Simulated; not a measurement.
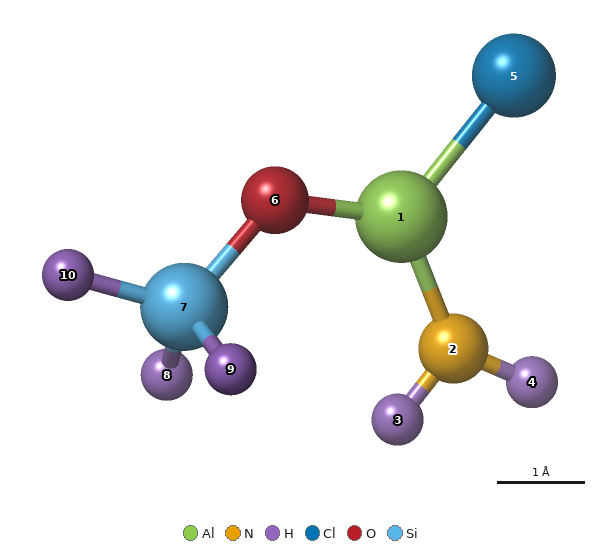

Fig. 1: The starting structure (ball-and-stick view, seen at a tilt; atoms are numbered from 1 in the order of the input). Sticks mark near contacts. Bond lengths as drawn: Al–Cl 2.10 Å, Al–N 1.71 Å, Al–O 1.61 Å, H–N 1.04 to 1.06 Å, H–Si 1.44 to 1.45 Å and O–Si 1.66 Å.

AlSiNH5ClO: molecular dynamics (part 1 of 3)

- system: AlSiNH5ClO
- method: RKS PBE0-D4/STO-3G

It belongs to a series of runs on one base structure; here: dynamics from the last frame of an earlier run. Figures and captions count atoms from 1; the log counts them from 0 in places.

Input:
```yaml
crystal:
  periodic: [false, false, false]
  atoms:
    - { symbol: Al, position_ang: [0.054228, -0.118539, -0.109798] }
    - { symbol: "N", position_ang: [-0.173399, -0.098255, 1.582024] }
    - { symbol: H, position_ang: [-1.019069, -0.57239, 1.971243] }
    - { symbol: H, position_ang: [0.351564, 0.262209, 2.432337] }
    - { symbol: Cl, position_ang: [1.839916, 0.72989, -0.815749] }
    - { symbol: O, position_ang: [-1.049317, -0.703017, -1.126907] }
    - { symbol: Si, position_ang: [-2.562424, -1.247284, -0.698348] }
    - { symbol: H, position_ang: [-2.379417, -2.263307, 0.313113] }
    - { symbol: H, position_ang: [-3.368733, -0.110684, -0.30328] }
    - { symbol: H, position_ang: [-3.328212, -1.933845, -1.707701] }
basis:
  gaussian: { orbitals: STO-3G }
hamiltonian:
  xc: pbe0
  dispersion: d4
md:
  timestep: 1.0
  n_steps: 100
  ensemble: nve_milne
  temperature: 300.0
  initial_velocities: maxwell_boltzmann
  seed: 678744
```

Hardware: 1 thread of Intel Xeon (Granite Rapids), 32 GiB of memory available, shared host.

Launched with:
```bash
dft run input.yaml --threads 1 --pin off --max-ram 2048MiB --backend cpu --events-out ev --progress --plain --runs-dir out
```

Output:
```
Engine: dft, x86_64-unknown-linux-gnu
Functional definition: PBE0
  parameter a = 0.25
  parameter kappa = 0.804
  parameter beta = 0.06672455060314922
  exchange = (1 - a)*pbe_x(kappa = kappa, mu = beta*pi^2/3) + a*exact_x
  correlation = pbe_c(beta = beta)
557 factors; integrals over basis functions are off by at most 1.7e-5 eV
mean field evaluation 1: about -30247.0561 eV, gradient 3.6e1 eV
mean field evaluation 2: about -30247.0477 eV, gradient 3.9e1 eV
mean field evaluation 4: about -30251.3103 eV, gradient 1.5e0 eV
mean field evaluation 8: about -30251.2904 eV, gradient 5.5e-3 eV
mean field -30251.29043163 eV, -1111.7144183012 hartree, gradient 6.7e-5 eV, S^2 0.000000; 0 other end points of the search recorded, 0 dependent functions left out
the calculation of the forces begins
reference -30251.29044963 eV, -1111.7144189630 hartree; 32, 32 occupied and 10, 10 virtual orbitals, 557 factors
md step     0: t =     0.00 fs  T =   300.0 K  F+E_penalty+E_count = -30251.49917106 eV  E_kin = 0.310224 eV  conserved = -30251.18894707 eV  (20 SCF iters)
these checks for a lower state are left out or cut short: starts, cluster_reference, orbital_swaps, neighbouring_geometries, increment
557 factors; integrals over basis functions are off by at most 1.6e-5 eV
mean field evaluation 16: about -30251.3104 eV, gradient 3.4e-5 eV
mean field -30251.31035075 eV, -1111.7151503153 hartree, gradient 8.9e-6 eV, S^2 0.000000; 0 other end points of the search recorded, 0 dependent functions left out
the calculation of the forces begins
reference -30251.31036873 eV, -1111.7151509763 hartree; 32, 32 occupied and 10, 10 virtual orbitals, 557 factors
md step     1: t =     1.00 fs  T =   317.5 K  F+E_penalty+E_count = -30251.51944948 eV  E_kin = 0.328370 eV  conserved = -30251.19107946 eV  (26 SCF iters, 3 dispersion substeps)
[... from here on the SCF iterations and repeated set-up lines of each step are left out, up to the last step ...]
md step     2: t =     2.00 fs  T =   330.4 K  F+E_penalty+E_count = -30251.53136167 eV  E_kin = 0.341647 eV  conserved = -30251.18971434 eV  (26 SCF iters, 3 dispersion substeps)
md step     3: t =     3.00 fs  T =   318.6 K  F+E_penalty+E_count = -30251.52010020 eV  E_kin = 0.329468 eV  conserved = -30251.19063191 eV  (25 SCF iters, 3 dispersion substeps)
md step     4: t =     4.00 fs  T =   310.9 K  F+E_penalty+E_count = -30251.51195806 eV  E_kin = 0.321455 eV  conserved = -30251.19050261 eV  (26 SCF iters, 3 dispersion substeps)
md step     5: t =     5.00 fs  T =   326.9 K  F+E_penalty+E_count = -30251.52851202 eV  E_kin = 0.338045 eV  conserved = -30251.19046706 eV  (26 SCF iters, 3 dispersion substeps)
md step     6: t =     6.00 fs  T =   342.6 K  F+E_penalty+E_count = -30251.54426327 eV  E_kin = 0.354268 eV  conserved = -30251.18999576 eV  (26 SCF iters, 3 dispersion substeps)
md step     7: t =     7.00 fs  T =   335.6 K  F+E_penalty+E_count = -30251.53697937 eV  E_kin = 0.347048 eV  conserved = -30251.18993100 eV  (26 SCF iters, 3 dispersion substeps)
md step     8: t =     8.00 fs  T =   325.8 K  F+E_penalty+E_count = -30251.52701248 eV  E_kin = 0.336929 eV  conserved = -30251.19008395 eV  (26 SCF iters, 3 dispersion substeps)
md step     9: t =     9.00 fs  T =   336.2 K  F+E_penalty+E_count = -30251.53764574 eV  E_kin = 0.347622 eV  conserved = -30251.19002369 eV  (26 SCF iters, 3 dispersion substeps)
md step    10: t =    10.00 fs  T =   355.5 K  F+E_penalty+E_count = -30251.55762589 eV  E_kin = 0.367639 eV  conserved = -30251.18998649 eV  (26 SCF iters, 3 dispersion substeps)
md step    11: t =    11.00 fs  T =   351.1 K  F+E_penalty+E_count = -30251.55309448 eV  E_kin = 0.363107 eV  conserved = -30251.18998729 eV  (26 SCF iters, 3 dispersion substeps)
md step    12: t =    12.00 fs  T =   316.9 K  F+E_penalty+E_count = -30251.51814806 eV  E_kin = 0.327698 eV  conserved = -30251.19044991 eV  (26 SCF iters, 3 dispersion substeps)
md step    13: t =    13.00 fs  T =   286.1 K  F+E_penalty+E_count = -30251.48627396 eV  E_kin = 0.295865 eV  conserved = -30251.19040877 eV  (26 SCF iters, 3 dispersion substeps)
md step    14: t =    14.00 fs  T =   271.6 K  F+E_penalty+E_count = -30251.47137680 eV  E_kin = 0.280885 eV  conserved = -30251.19049215 eV  (26 SCF iters, 3 dispersion substeps)
md step    15: t =    15.00 fs  T =   253.5 K  F+E_penalty+E_count = -30251.45213774 eV  E_kin = 0.262168 eV  conserved = -30251.18996995 eV  (23 SCF iters, 3 dispersion substeps)
md step    16: t =    16.00 fs  T =   226.8 K  F+E_penalty+E_count = -30251.42435054 eV  E_kin = 0.234537 eV  conserved = -30251.18981388 eV  (26 SCF iters, 3 dispersion substeps)
md step    17: t =    17.00 fs  T =   215.4 K  F+E_penalty+E_count = -30251.41279426 eV  E_kin = 0.222766 eV  conserved = -30251.19002780 eV  (26 SCF iters, 3 dispersion substeps)
md step    18: t =    18.00 fs  T =   232.8 K  F+E_penalty+E_count = -30251.43076796 eV  E_kin = 0.240718 eV  conserved = -30251.19004994 eV  (26 SCF iters, 3 dispersion substeps)
md step    19: t =    19.00 fs  T =   261.5 K  F+E_penalty+E_count = -30251.46055363 eV  E_kin = 0.270405 eV  conserved = -30251.19014829 eV  (26 SCF iters, 3 dispersion substeps)
md step    20: t =    20.00 fs  T =   274.7 K  F+E_penalty+E_count = -30251.47382784 eV  E_kin = 0.284020 eV  conserved = -30251.18980756 eV  (26 SCF iters, 3 dispersion substeps)
md step    21: t =    21.00 fs  T =   273.2 K  F+E_penalty+E_count = -30251.47292087 eV  E_kin = 0.282551 eV  conserved = -30251.19037008 eV  (26 SCF iters, 3 dispersion substeps)
md step    22: t =    22.00 fs  T =   285.2 K  F+E_penalty+E_count = -30251.48526253 eV  E_kin = 0.294933 eV  conserved = -30251.19033002 eV  (26 SCF iters, 3 dispersion substeps)
md step    23: t =    23.00 fs  T =   308.9 K  F+E_penalty+E_count = -30251.50991241 eV  E_kin = 0.319471 eV  conserved = -30251.19044173 eV  (26 SCF iters, 3 dispersion substeps)
md step    24: t =    24.00 fs  T =   319.6 K  F+E_penalty+E_count = -30251.52039867 eV  E_kin = 0.330525 eV  conserved = -30251.18987383 eV  (26 SCF iters, 3 dispersion substeps)
md step    25: t =    25.00 fs  T =   312.3 K  F+E_penalty+E_count = -30251.51268030 eV  E_kin = 0.322912 eV  conserved = -30251.18976787 eV  (26 SCF iters, 3 dispersion substeps)
md step    26: t =    26.00 fs  T =   309.9 K  F+E_penalty+E_count = -30251.51053447 eV  E_kin = 0.320485 eV  conserved = -30251.19004962 eV  (26 SCF iters, 3 dispersion substeps)
md step    27: t =    27.00 fs  T =   327.3 K  F+E_penalty+E_count = -30251.52853624 eV  E_kin = 0.338425 eV  conserved = -30251.19011077 eV  (26 SCF iters, 3 dispersion substeps)
md step    28: t =    28.00 fs  T =   352.0 K  F+E_penalty+E_count = -30251.55408003 eV  E_kin = 0.364029 eV  conserved = -30251.19005062 eV  (26 SCF iters, 3 dispersion substeps)
md step    29: t =    29.00 fs  T =   361.7 K  F+E_penalty+E_count = -30251.56389395 eV  E_kin = 0.374041 eV  conserved = -30251.18985262 eV  (26 SCF iters, 3 dispersion substeps)
md step    30: t =    30.00 fs  T =   355.9 K  F+E_penalty+E_count = -30251.55827679 eV  E_kin = 0.368063 eV  conserved = -30251.19021419 eV  (26 SCF iters, 3 dispersion substeps)
md step    31: t =    31.00 fs  T =   349.5 K  F+E_penalty+E_count = -30251.55162882 eV  E_kin = 0.361376 eV  conserved = -30251.19025238 eV  (26 SCF iters, 3 dispersion substeps)
md step    32: t =    32.00 fs  T =   338.1 K  F+E_penalty+E_count = -30251.54019841 eV  E_kin = 0.349651 eV  conserved = -30251.19054748 eV  (26 SCF iters, 3 dispersion substeps)
md step    33: t =    33.00 fs  T =   312.2 K  F+E_penalty+E_count = -30251.51255911 eV  E_kin = 0.322870 eV  conserved = -30251.18968883 eV  (23 SCF iters, 3 dispersion substeps)
md step    34: t =    34.00 fs  T =   278.7 K  F+E_penalty+E_count = -30251.47812897 eV  E_kin = 0.288219 eV  conserved = -30251.18990973 eV  (26 SCF iters, 3 dispersion substeps)
md step    35: t =    35.00 fs  T =   259.1 K  F+E_penalty+E_count = -30251.45793336 eV  E_kin = 0.267910 eV  conserved = -30251.19002344 eV  (26 SCF iters, 3 dispersion substeps)
md step    36: t =    36.00 fs  T =   256.8 K  F+E_penalty+E_count = -30251.45594366 eV  E_kin = 0.265576 eV  conserved = -30251.19036815 eV  (26 SCF iters, 3 dispersion substeps)
md step    37: t =    37.00 fs  T =   255.4 K  F+E_penalty+E_count = -30251.45397309 eV  E_kin = 0.264099 eV  conserved = -30251.18987380 eV  (26 SCF iters, 3 dispersion substeps)
md step    38: t =    38.00 fs  T =   238.3 K  F+E_penalty+E_count = -30251.43633659 eV  E_kin = 0.246441 eV  conserved = -30251.18989523 eV  (26 SCF iters, 3 dispersion substeps)
md step    39: t =    39.00 fs  T =   219.3 K  F+E_penalty+E_count = -30251.41719044 eV  E_kin = 0.226819 eV  conserved = -30251.19037124 eV  (26 SCF iters, 3 dispersion substeps)
md step    40: t =    40.00 fs  T =   215.6 K  F+E_penalty+E_count = -30251.41352319 eV  E_kin = 0.222966 eV  conserved = -30251.19055673 eV  (26 SCF iters, 3 dispersion substeps)
md step    41: t =    41.00 fs  T =   221.6 K  F+E_penalty+E_count = -30251.41949567 eV  E_kin = 0.229132 eV  conserved = -30251.19036332 eV  (26 SCF iters, 3 dispersion substeps)
md step    42: t =    42.00 fs  T =   224.7 K  F+E_penalty+E_count = -30251.42191704 eV  E_kin = 0.232375 eV  conserved = -30251.18954190 eV  (26 SCF iters, 3 dispersion substeps)
md step    43: t =    43.00 fs  T =   225.8 K  F+E_penalty+E_count = -30251.42355960 eV  E_kin = 0.233456 eV  conserved = -30251.19010374 eV  (26 SCF iters, 3 dispersion substeps)
md step    44: t =    44.00 fs  T =   235.4 K  F+E_penalty+E_count = -30251.43346579 eV  E_kin = 0.243424 eV  conserved = -30251.19004176 eV  (26 SCF iters, 3 dispersion substeps)
md step    45: t =    45.00 fs  T =   253.9 K  F+E_penalty+E_count = -30251.45295719 eV  E_kin = 0.262559 eV  conserved = -30251.19039801 eV  (26 SCF iters, 3 dispersion substeps)
md step    46: t =    46.00 fs  T =   274.0 K  F+E_penalty+E_count = -30251.47305197 eV  E_kin = 0.283388 eV  conserved = -30251.18966376 eV  (26 SCF iters, 3 dispersion substeps)
md step    47: t =    47.00 fs  T =   289.0 K  F+E_penalty+E_count = -30251.48887903 eV  E_kin = 0.298817 eV  conserved = -30251.19006192 eV  (26 SCF iters, 3 dispersion substeps)
md step    48: t =    48.00 fs  T =   306.6 K  F+E_penalty+E_count = -30251.50732860 eV  E_kin = 0.317057 eV  conserved = -30251.19027115 eV  (26 SCF iters, 3 dispersion substeps)
md step    49: t =    49.00 fs  T =   325.3 K  F+E_penalty+E_count = -30251.52704095 eV  E_kin = 0.336419 eV  conserved = -30251.19062161 eV  (25 SCF iters, 3 dispersion substeps)
md step    50: t =    50.00 fs  T =   335.6 K  F+E_penalty+E_count = -30251.53696514 eV  E_kin = 0.347034 eV  conserved = -30251.18993123 eV  (26 SCF iters, 3 dispersion substeps)
md step    51: t =    51.00 fs  T =   329.1 K  F+E_penalty+E_count = -30251.53004633 eV  E_kin = 0.340362 eV  conserved = -30251.18968420 eV  (23 SCF iters, 3 dispersion substeps)
md step    52: t =    52.00 fs  T =   314.1 K  F+E_penalty+E_count = -30251.51498389 eV  E_kin = 0.324851 eV  conserved = -30251.19013258 eV  (26 SCF iters, 3 dispersion substeps)
md step    53: t =    53.00 fs  T =   306.2 K  F+E_penalty+E_count = -30251.50684739 eV  E_kin = 0.316653 eV  conserved = -30251.19019439 eV  (26 SCF iters, 3 dispersion substeps)
md step    54: t =    54.00 fs  T =   312.1 K  F+E_penalty+E_count = -30251.51301666 eV  E_kin = 0.322786 eV  conserved = -30251.19023079 eV  (26 SCF iters, 3 dispersion substeps)
md step    55: t =    55.00 fs  T =   322.9 K  F+E_penalty+E_count = -30251.52340473 eV  E_kin = 0.333874 eV  conserved = -30251.18953028 eV  (26 SCF iters, 3 dispersion substeps)
md step    56: t =    56.00 fs  T =   324.8 K  F+E_penalty+E_count = -30251.52597993 eV  E_kin = 0.335820 eV  conserved = -30251.19015946 eV  (26 SCF iters, 3 dispersion substeps)
md step    57: t =    57.00 fs  T =   318.2 K  F+E_penalty+E_count = -30251.51936940 eV  E_kin = 0.329043 eV  conserved = -30251.19032689 eV  (26 SCF iters, 3 dispersion substeps)
md step    58: t =    58.00 fs  T =   309.5 K  F+E_penalty+E_count = -30251.51059648 eV  E_kin = 0.320085 eV  conserved = -30251.19051110 eV  (26 SCF iters, 3 dispersion substeps)
md step    59: t =    59.00 fs  T =   305.6 K  F+E_penalty+E_count = -30251.50573664 eV  E_kin = 0.315992 eV  conserved = -30251.18974470 eV  (25 SCF iters, 3 dispersion substeps)
md step    60: t =    60.00 fs  T =   301.2 K  F+E_penalty+E_count = -30251.50150980 eV  E_kin = 0.311443 eV  conserved = -30251.19006700 eV  (26 SCF iters, 3 dispersion substeps)
md step    61: t =    61.00 fs  T =   294.0 K  F+E_penalty+E_count = -30251.49407215 eV  E_kin = 0.303998 eV  conserved = -30251.19007451 eV  (26 SCF iters, 3 dispersion substeps)
md step    62: t =    62.00 fs  T =   288.7 K  F+E_penalty+E_count = -30251.48874714 eV  E_kin = 0.298535 eV  conserved = -30251.19021215 eV  (26 SCF iters, 3 dispersion substeps)
md step    63: t =    63.00 fs  T =   292.9 K  F+E_penalty+E_count = -30251.49270039 eV  E_kin = 0.302887 eV  conserved = -30251.18981362 eV  (26 SCF iters, 3 dispersion substeps)
md step    64: t =    64.00 fs  T =   301.5 K  F+E_penalty+E_count = -30251.50166097 eV  E_kin = 0.311777 eV  conserved = -30251.18988410 eV  (26 SCF iters, 3 dispersion substeps)
md step    65: t =    65.00 fs  T =   307.7 K  F+E_penalty+E_count = -30251.50837533 eV  E_kin = 0.318184 eV  conserved = -30251.19019125 eV  (26 SCF iters, 3 dispersion substeps)
md step    66: t =    66.00 fs  T =   310.9 K  F+E_penalty+E_count = -30251.51176136 eV  E_kin = 0.321527 eV  conserved = -30251.19023468 eV  (26 SCF iters, 3 dispersion substeps)
md step    67: t =    67.00 fs  T =   320.5 K  F+E_penalty+E_count = -30251.52204467 eV  E_kin = 0.331474 eV  conserved = -30251.19057066 eV  (26 SCF iters, 3 dispersion substeps)
md step    68: t =    68.00 fs  T =   338.4 K  F+E_penalty+E_count = -30251.53974752 eV  E_kin = 0.349971 eV  conserved = -30251.18977695 eV  (26 SCF iters, 3 dispersion substeps)
md step    69: t =    69.00 fs  T =   346.7 K  F+E_penalty+E_count = -30251.54862014 eV  E_kin = 0.358474 eV  conserved = -30251.19014578 eV  (23 SCF iters, 3 dispersion substeps)
md step    70: t =    70.00 fs  T =   340.1 K  F+E_penalty+E_count = -30251.54182749 eV  E_kin = 0.351712 eV  conserved = -30251.19011528 eV  (26 SCF iters, 3 dispersion substeps)
md step    71: t =    71.00 fs  T =   332.5 K  F+E_penalty+E_count = -30251.53405491 eV  E_kin = 0.343817 eV  conserved = -30251.19023767 eV  (26 SCF iters, 3 dispersion substeps)
md step    72: t =    72.00 fs  T =   335.6 K  F+E_penalty+E_count = -30251.53656525 eV  E_kin = 0.347022 eV  conserved = -30251.18954277 eV  (25 SCF iters, 3 dispersion substeps)
md step    73: t =    73.00 fs  T =   337.8 K  F+E_penalty+E_count = -30251.53947861 eV  E_kin = 0.349341 eV  conserved = -30251.19013725 eV  (26 SCF iters, 3 dispersion substeps)
md step    74: t =    74.00 fs  T =   325.6 K  F+E_penalty+E_count = -30251.52696265 eV  E_kin = 0.336681 eV  conserved = -30251.19028197 eV  (26 SCF iters, 3 dispersion substeps)
md step    75: t =    75.00 fs  T =   297.4 K  F+E_penalty+E_count = -30251.49777159 eV  E_kin = 0.307542 eV  conserved = -30251.19022993 eV  (26 SCF iters, 3 dispersion substeps)
md step    76: t =    76.00 fs  T =   270.0 K  F+E_penalty+E_count = -30251.46934693 eV  E_kin = 0.279245 eV  conserved = -30251.19010205 eV  (26 SCF iters, 3 dispersion substeps)
md step    77: t =    77.00 fs  T =   248.5 K  F+E_penalty+E_count = -30251.44711249 eV  E_kin = 0.257018 eV  conserved = -30251.19009409 eV  (26 SCF iters, 3 dispersion substeps)
md step    78: t =    78.00 fs  T =   224.4 K  F+E_penalty+E_count = -30251.42228058 eV  E_kin = 0.232093 eV  conserved = -30251.19018776 eV  (26 SCF iters, 3 dispersion substeps)
md step    79: t =    79.00 fs  T =   200.8 K  F+E_penalty+E_count = -30251.39750128 eV  E_kin = 0.207610 eV  conserved = -30251.18989124 eV  (26 SCF iters, 3 dispersion substeps)
md step    80: t =    80.00 fs  T =   194.6 K  F+E_penalty+E_count = -30251.39132053 eV  E_kin = 0.201229 eV  conserved = -30251.19009178 eV  (26 SCF iters, 3 dispersion substeps)
md step    81: t =    81.00 fs  T =   213.2 K  F+E_penalty+E_count = -30251.41002356 eV  E_kin = 0.220441 eV  conserved = -30251.18958289 eV  (26 SCF iters, 3 dispersion substeps)
md step    82: t =    82.00 fs  T =   240.9 K  F+E_penalty+E_count = -30251.43947229 eV  E_kin = 0.249122 eV  conserved = -30251.19034992 eV  (26 SCF iters, 3 dispersion substeps)
md step    83: t =    83.00 fs  T =   264.3 K  F+E_penalty+E_count = -30251.46335822 eV  E_kin = 0.273308 eV  conserved = -30251.19004995 eV  (26 SCF iters, 3 dispersion substeps)
md step    84: t =    84.00 fs  T =   287.2 K  F+E_penalty+E_count = -30251.48710890 eV  E_kin = 0.296990 eV  conserved = -30251.19011852 eV  (25 SCF iters, 3 dispersion substeps)
md step    85: t =    85.00 fs  T =   326.3 K  F+E_penalty+E_count = -30251.52739797 eV  E_kin = 0.337371 eV  conserved = -30251.19002650 eV  (26 SCF iters, 3 dispersion substeps)
md step    86: t =    86.00 fs  T =   369.7 K  F+E_penalty+E_count = -30251.57278096 eV  E_kin = 0.382334 eV  conserved = -30251.19044735 eV  (26 SCF iters, 3 dispersion substeps)
md step    87: t =    87.00 fs  T =   394.5 K  F+E_penalty+E_count = -30251.59788599 eV  E_kin = 0.407918 eV  conserved = -30251.18996827 eV  (22 SCF iters, 3 dispersion substeps)
md step    88: t =    88.00 fs  T =   399.1 K  F+E_penalty+E_count = -30251.60253731 eV  E_kin = 0.412691 eV  conserved = -30251.18984650 eV  (26 SCF iters, 3 dispersion substeps)
md step    89: t =    89.00 fs  T =   404.6 K  F+E_penalty+E_count = -30251.60834908 eV  E_kin = 0.418427 eV  conserved = -30251.18992255 eV  (26 SCF iters, 3 dispersion substeps)
md step    90: t =    90.00 fs  T =   416.8 K  F+E_penalty+E_count = -30251.62096674 eV  E_kin = 0.431052 eV  conserved = -30251.18991514 eV  (25 SCF iters, 3 dispersion substeps)
md step    91: t =    91.00 fs  T =   417.7 K  F+E_penalty+E_count = -30251.62232038 eV  E_kin = 0.431981 eV  conserved = -30251.19033924 eV  (26 SCF iters, 3 dispersion substeps)
md step    92: t =    92.00 fs  T =   391.0 K  F+E_penalty+E_count = -30251.59404054 eV  E_kin = 0.404296 eV  conserved = -30251.18974441 eV  (26 SCF iters, 3 dispersion substeps)
md step    93: t =    93.00 fs  T =   349.0 K  F+E_penalty+E_count = -30251.55117609 eV  E_kin = 0.360844 eV  conserved = -30251.19033230 eV  (26 SCF iters, 3 dispersion substeps)
md step    94: t =    94.00 fs  T =   319.4 K  F+E_penalty+E_count = -30251.52060425 eV  E_kin = 0.330300 eV  conserved = -30251.19030416 eV  (26 SCF iters, 3 dispersion substeps)
md step    95: t =    95.00 fs  T =   294.3 K  F+E_penalty+E_count = -30251.49490717 eV  E_kin = 0.304304 eV  conserved = -30251.19060267 eV  (26 SCF iters, 3 dispersion substeps)
md step    96: t =    96.00 fs  T =   256.9 K  F+E_penalty+E_count = -30251.45537836 eV  E_kin = 0.265686 eV  conserved = -30251.18969255 eV  (26 SCF iters, 3 dispersion substeps)
md step    97: t =    97.00 fs  T =   217.3 K  F+E_penalty+E_count = -30251.41465980 eV  E_kin = 0.224749 eV  conserved = -30251.18991033 eV  (26 SCF iters, 3 dispersion substeps)
md step    98: t =    98.00 fs  T =   203.1 K  F+E_penalty+E_count = -30251.39987845 eV  E_kin = 0.210032 eV  conserved = -30251.18984654 eV  (26 SCF iters, 3 dispersion substeps)
```

The PBE0-D4/STO-3G dynamics run behind this (10 atoms in its input) took 2.2 min of wall time on one thread of Intel Xeon 6975P-C (Granite Rapids). The machine was shared with other jobs. The program was a development build.
